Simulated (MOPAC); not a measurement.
**PM7-TS(2 orbitals) (active occupied 1, ci CIS, root 1) run of C2H6Sn (SMILES C=[CH][SnH3])**

What is the energy difference between two shapes of C2H6Sn at PM7-TS(2 orbitals) (active occupied 1, ci CIS, root 1)? 

The results are computed with MOPAC 23.2.5.

4 further runs of the same task are left out: 4 set aside as unsound or not needed.

## Step 1: Starting point

C2H6Sn has 9 atoms, charge 0, and is taken as a singlet. SMILES: `C=[CH][SnH3]`. Geometry: relaxed at PBE0-D4/def2-TZVP.

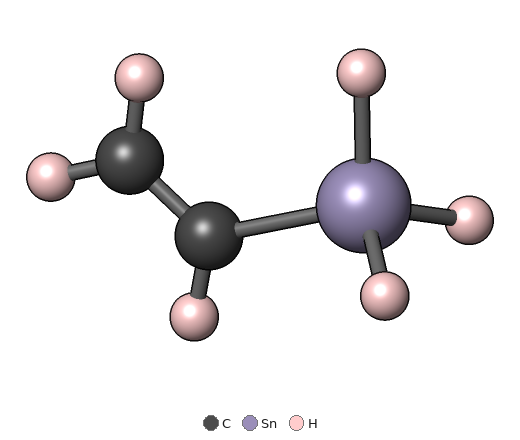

Viewed from a chosen angle; carbon dark grey, tin purple, hydrogen pink.

## Step 2: A single-point energy at PM7-TS(2 orbitals) (active occupied 1, ci CIS, root 1)

mol.sdf

```

     RDKit          3D

  9  8  0  0  0  0  0  0  0  0999 V2000
   -0.8206    0.8829   -1.1301 C   0  0  0  0  0  0  0  0  0  0  0  0
    0.1345    0.8158   -0.2106 C   0  0  0  0  0  0  0  0  0  0  0  0
    0.5508   -0.9583    0.8814 Sn  0  0  0  0  0  4  0  0  0  0  0  0
   -1.4482    0.0314   -1.3797 H   0  0  0  0  0  0  0  0  0  0  0  0
   -1.0231    1.7982   -1.6818 H   0  0  0  0  0  0  0  0  0  0  0  0
    0.7282    1.7042   -0.0074 H   0  0  0  0  0  0  0  0  0  0  0  0
    2.1630   -1.4595    0.6197 H   0  0  0  0  0  0  0  0  0  0  0  0
   -0.5288   -2.1634    0.3356 H   0  0  0  0  0  0  0  0  0  0  0  0
    0.3328   -0.6975    2.5558 H   0  0  0  0  0  0  0  0  0  0  0  0
  2  1  2  0
  3  2  1  0
  4  1  1  0
  5  1  1  0
  6  2  1  0
  7  3  1  0
  8  3  1  0
  9  3  1  0
M  END
$$$$
```

run.mop

```
PM7-TS CIS C.I.=(2,1) MECI MULLIK RELSCF=10 ITRY=50 1SCF SHIFT=50 AUX(PRECISION=6) THREADS=1


C    0.000000  1    0.000000  1    0.000000  1     0   0   0
C    1.327478  1    0.000000  1    0.000000  1     1   0   0
Sn   2.124429  1  122.632283  1    0.000000  1     2   1   0
H    1.086846  1  122.339837  1  359.992199  1     1   2   3
H    1.087728  1  121.857076  1  179.990906  1     1   2   3
H    1.087669  1  118.740696  1  180.003749  1     2   1   3
H    1.708472  1  110.558554  1  120.340182  1     3   2   1
H    1.707542  1  107.528002  1    0.342789  1     3   2   1
H    1.708554  1  110.565026  1  240.365046  1     3   2   1
```

Launch:

```
$ obabel mol.sdf -omopin -xk "PM7-TS CIS C.I.=(2,1) MECI MULLIK RELSCF=10 ITRY=50 1SCF SHIFT=50 AUX(PRECISION=6) THREADS=1" -O run.mop
$ mopac run.mop
```

run.out:

```text
MOPAC v23.2.5
PM7-TS CALCULATION RESULTS

 *  PM7-TS     - Calculate barrier height using PM7-TS
 *  CIS        - C.I. USES 1 ELECTRON EXCITATIONS ONLY
 *  C.I.=(N,M) - 1 DOUBLY FILLED LEVELS USED IN A C.I. INVOLVING 2 M.O.'S
 *  1SCF       - DO 1 SCF AND THEN STOP
 *  THREADS=1  - MULTI-THREADING NOT USED
 *  RELSCF     - DEFAULT SCF CRITERION MULTIPLIED BY 10.0000
 *              (DEFAULT SCF CRITERION = 0.00010)
 *  SHIFT      - A DAMPING FACTOR OF   50.00 DEFINED
 *  ITRY=      - DO A MAXIMUM OF    50 ITERATIONS FOR SCF
 *  AUX        - OUTPUT AUXILIARY INFORMATION
 *  MECI       - M.E.C.I. WORKING TO BE PRINTED
 *  MULLIK     - THE MULLIKEN ANALYSIS TO BE PERFORMED
PM7-TS CIS C.I.=(2,1) MECI MULLIK RELSCF=10 ITRY=50 1SCF SHIFT=50 AUX(PRECISION=6) THREADS=1

  ATOM    CHEMICAL      BOND LENGTH      BOND ANGLE     TWIST ANGLE
 NUMBER    SYMBOL       (ANGSTROMS)      (DEGREES)       (DEGREES)
   (I)                     NA:I           NB:NA:I       NC:NB:NA:I       NA    NB    NC
     1       C          0.00000000  *    0.0000000  *    0.0000000  *     0     0     0
     2       C          1.32747800  *    0.0000000  *    0.0000000  *     1     0     0
     3      Sn          2.12442900  *  122.6322830  *    0.0000000  *     2     1     0
     4       H          1.08684600  *  122.3398370  *   -0.0078010  *     1     2     3
     5       H          1.08772800  *  121.8570760  *  179.9909060  *     1     2     3
     6       H          1.08766900  *  118.7406960  * -179.9962510  *     2     1     3
     7       H          1.70847200  *  110.5585540  *  120.3401820  *     3     2     1
     8       H          1.70754200  *  107.5280020  *    0.3427890  *     3     2     1
     9       H          1.70855400  *  110.5650260  * -119.6349540  *     3     2     1

          CARTESIAN COORDINATES

    NO.       ATOM           X           Y           Z

     1         C          0.0000      0.0000      0.0000
     2         C          1.3275      0.0000      0.0000
     3        Sn          2.4731      1.7891      0.0000
     4         H         -0.5814      0.9183      0.0001
     5         H         -0.5741     -0.9239     -0.0001
     6         H          1.8505     -0.9537     -0.0001
     7         H          3.4771      1.8586      1.3806
     8         H          1.3792      3.1002      0.0097
     9         H          3.4628      1.8680     -1.3904

           Empirical Formula: C2 H6 Sn  =     9 atoms

      MOLECULAR POINT GROUP   :   Cs

      RHF CALCULATION, NO. OF DOUBLY OCCUPIED LEVELS = 9

  SCF CRITERION =    0.1000E-02

 ALL CONVERGERS ARE NOW FORCED ON
 SHIFT=10, PULAY ON, CAMP-KING ON
 AND ITERATION COUNTER RESET

 -------------------------------------------------------------------------------
 PM7-TS CIS C.I.=(2,1) MECI MULLIK RELSCF=10 ITRY=50 1SCF SHIFT=50 AUX(PRECISION=6) THREADS=1

     1SCF WAS SPECIFIED, SO BFGS WAS NOT USED
     SCF FIELD WAS ACHIEVED

                              PM7-TS CALCULATION

          FINAL HEAT OF FORMATION =         50.66236 KCAL/MOL =     211.97132 KJ/MOL

 *                    *
 * JOB ENDED NORMALLY *
 *                    *

 TOTAL JOB TIME:             0.02 SECONDS

 == MOPAC DONE ==
```

Run time: 0.04 s. Hardware: 1 thread of Arm Neoverse N1, shared host.

## Step 3: The distorted shape at the same level

mol.sdf

```

     RDKit          3D

  9  8  0  0  0  0  0  0  0  0999 V2000
   -0.8538    0.8895   -1.1334 C   0  0  0  0  0  0  0  0  0  0  0  0
    0.1171    0.8095   -0.1767 C   0  0  0  0  0  0  0  0  0  0  0  0
    0.5493   -0.9582    0.8768 Sn  0  0  0  0  0  4  0  0  0  0  0  0
   -1.4456    0.0792   -1.4066 H   0  0  0  0  0  0  0  0  0  0  0  0
   -1.0445    1.8111   -1.6829 H   0  0  0  0  0  0  0  0  0  0  0  0
    0.7175    1.7272    0.0046 H   0  0  0  0  0  0  0  0  0  0  0  0
    2.1475   -1.4488    0.6195 H   0  0  0  0  0  0  0  0  0  0  0  0
   -0.5549   -2.1511    0.3555 H   0  0  0  0  0  0  0  0  0  0  0  0
    0.3246   -0.7122    2.5673 H   0  0  0  0  0  0  0  0  0  0  0  0
  2  1  2  0
  3  2  1  0
  4  1  1  0
  5  1  1  0
  6  2  1  0
  7  3  1  0
  8  3  1  0
  9  3  1  0
M  END
$$$$
```

input.mop

```
PM7-TS CIS MULLIK RELSCF=10 MECI C.I.=(2,1) 1SCF SHIFT=50 ITRY=50 AUX(PRECISION=6) T=10M THREADS=1


C    0.000000  1    0.000000  1    0.000000  1     0   0   0
C    1.365402  1    0.000000  1    0.000000  1     1   0   0
Sn   2.102718  1  123.124635  1    0.000000  1     2   1   0
H    1.039929  1  122.893303  1  359.938665  1     1   2   3
H    1.089800  1  121.821184  1  181.443007  1     1   2   3
H    1.111541  1  116.743564  1  177.582554  1     2   1   3
H    1.691489  1  111.212291  1  119.507436  1     3   2   1
H    1.707051  1  107.548500  1  357.499331  1     3   2   1
H    1.723020  1  110.165435  1  239.587135  1     3   2   1
```

Launch:

```
$ obabel mol.sdf -omopin -xk "PM7-TS CIS MULLIK RELSCF=10 MECI C.I.=(2,1) 1SCF SHIFT=50 ITRY=50 AUX(PRECISION=6) T=10M THREADS=1" -O input.mop
$ mopac input.mop
```

input.out, shortened:

```text
MOPAC v23.2.5
PM7-TS CALCULATION RESULTS
[...]
          CARTESIAN COORDINATES
    NO.       ATOM           X           Y           Z
     1         C          0.0000      0.0000      0.0000
     2         C          1.3654      0.0000      0.0000
     3        Sn          2.5145      1.7610      0.0000
     4         H         -0.5648      0.8732      0.0009
     5         H         -0.5746     -0.9257      0.0233
     6         H          1.8656     -0.9918      0.0419
     7         H          3.4994      1.8491      1.3723
     8         H          1.4339      3.0806     -0.0710
     9         H          3.5248      1.8110     -1.3948
           Empirical Formula: C2 H6 Sn  =     9 atoms
      MOLECULAR POINT GROUP   :   Cs
[...]
     SCF FIELD WAS ACHIEVED
[...]
          FINAL HEAT OF FORMATION =         50.85447 KCAL/MOL =     212.77511 KJ/MOL
 *                    *
 * JOB ENDED NORMALLY *
 *                    *
 TOTAL JOB TIME:             0.01 SECONDS
 == MOPAC DONE ==
```

Wall time 0.04 s (1 thread of Arm Neoverse N1, shared host).

## Step 4: Outcome

Level: PM7-TS(2 orbitals) (active occupied 1, ci CIS, root 1).

```
                              quantity          value
        first shape: heat of formation  50.7 kcal/mol
    distorted shape: heat of formation  50.9 kcal/mol
energy change with the atoms displaced       0.008 eV
```

With the atoms displaced the energy rises by 0.01 eV (0.2 kcal/mol). The first shape isn't relaxed at this level, so the change isn't measured from a minimum.
